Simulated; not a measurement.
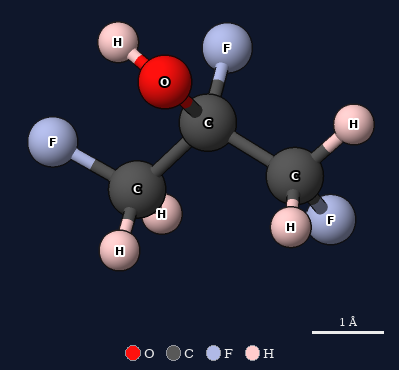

Starting structure of C$_{3}$H$_{5}$F$_{3}$O (coarse preliminary run). A ball-and-stick model, seen at a tilt.

The start comes from a force field.

Method: RKS PBE-D4/def2-SVP.

Input
```yaml
crystal:
  periodic: [false, false, false]
  atoms:
    - {symbol: O, position_ang: [-0.045000, -1.674600, 0.389000]}
    - {symbol: C, position_ang: [-0.212600, -0.332400, -0.190300]}
    - {symbol: F, position_ang: [-0.785800, -0.515500, -1.433700]}
    - {symbol: C, position_ang: [-1.063900, 0.541800, 0.650000]}
    - {symbol: F, position_ang: [-1.138200, 1.805500, 0.177200]}
    - {symbol: C, position_ang: [1.164800, 0.327500, -0.340000]}
    - {symbol: F, position_ang: [2.002300, -0.534700, -1.036600]}
    - {symbol: H, position_ang: [0.377800, -2.129300, -0.334800]}
    - {symbol: H, position_ang: [-0.825300, 0.562700, 1.745800]}
    - {symbol: H, position_ang: [-2.162400, 0.156700, 0.630400]}
    - {symbol: H, position_ang: [1.105700, 1.252900, -0.872300]}
    - {symbol: H, position_ang: [1.659600, 0.484300, 0.649400]}
basis:
  gaussian: {orbitals: def2-SVP}
hamiltonian: {xc: pbe, dispersion: d4}
relax: {f_tol: 0.03, max_steps: 200}
```

Launched with:
```bash
dft run in.yaml --threads 2 --pin off --events-out ev --progress --plain --max-ram 32768MiB --backend cpu
```

### Where does the relaxation end?

Over 6 geometry steps the energy falls by 45.7 kJ/mol. The largest force component goes from 3.6 to 0.027 eV/Å. H8 moves most after the best rigid fit: 0.31 Å. Largest moves by element: H 0.31 Å, F 0.20 Å, O 0.18 Å, C 0.09 Å. Some distances before and after: O1–C2 1.471 → 1.377 Å, C4–H10 1.164 → 1.111 Å, C2–C4 1.482 → 1.525 Å, C6–H11 1.069 → 1.108 Å. Among the angles between lasting bonds that change: C2–C4–H9 116.3° → 109.5°, H9–C4–H10 102.9° → 109.4°, F5–C4–H10 104.6° → 110.0°. Among other motions, groups turn about O1–C2 by about 30°.

Step by step:

| step | E − E(0), kJ/mol | largest force component, eV/Å |
| --- | --- | --- |
| 0 | 0.00 | 3.5794 |
| 1 | -34.76 | 1.4421 |
| 2 | -42.19 | 0.8154 |
| 3 | -42.48 | 0.6095 |
| 4 | -45.14 | 0.2028 |
| 5 | -45.57 | 0.1027 |
| 6 | -45.69 | 0.0265 |

Final geometry:

```xyz
12

O    -0.1651   -1.5910    0.2921
C    -0.2300   -0.3126   -0.2164
F    -0.8106   -0.3314   -1.4963
C    -1.1367    0.5097    0.6934
F    -1.1209    1.8357    0.3012
C     1.1727    0.2842   -0.3785
F     1.9896   -0.6997   -0.9324
H     0.5979   -2.0162   -0.1538
H    -0.7839    0.4259    1.7441
H    -2.1675    0.1026    0.6176
H     1.1430    1.1668   -1.0476
H     1.5886    0.5708    0.6108
```

After the run, drawn alike:

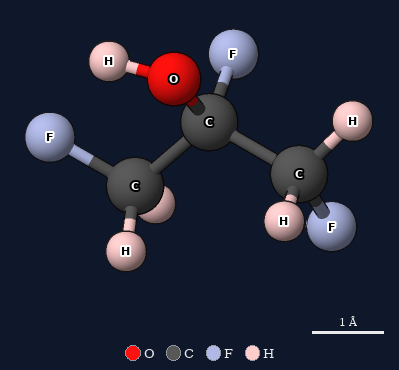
